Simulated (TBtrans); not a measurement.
# Eigenchannels: H₂ in line between two Al chains

The transmission of H₂ in line between two Al chains is taken apart here into eigenchannels, independent ways through the junction (PBE in SIESTA and TBtrans, DZP basis). They are numbered by size at each energy, so that one number can stand for different waves at different energies. Both spins are treated alike.

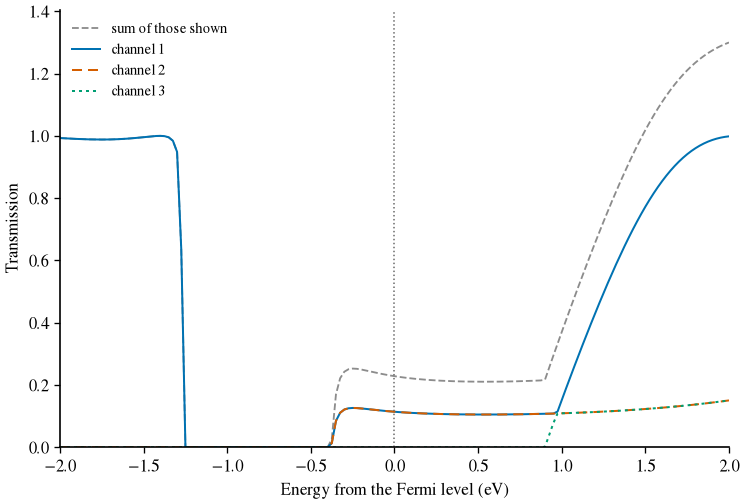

At the Fermi level channel 1, channel 2 and channel 3 pass 0.11, 0.11 and 0.00 of an electron wave for each spin. In this window channel 2 passes more than a tenth only from −0.33 eV on. The leads are straight, evenly spaced chains, which a free chain of such atoms needn't be.

Values given without a source come from calculations.

Run time: 2.7 s on 2 MPI ranks of Intel Xeon Platinum 8375C at 2.90GHz (Ice Lake), shared host (TBtrans, transmission, PBE, Al6H, 14 atoms, k-mesh 1×1×2, basis DZP, transverse mesh 1×1). The earlier runs whose files it reads are not counted.
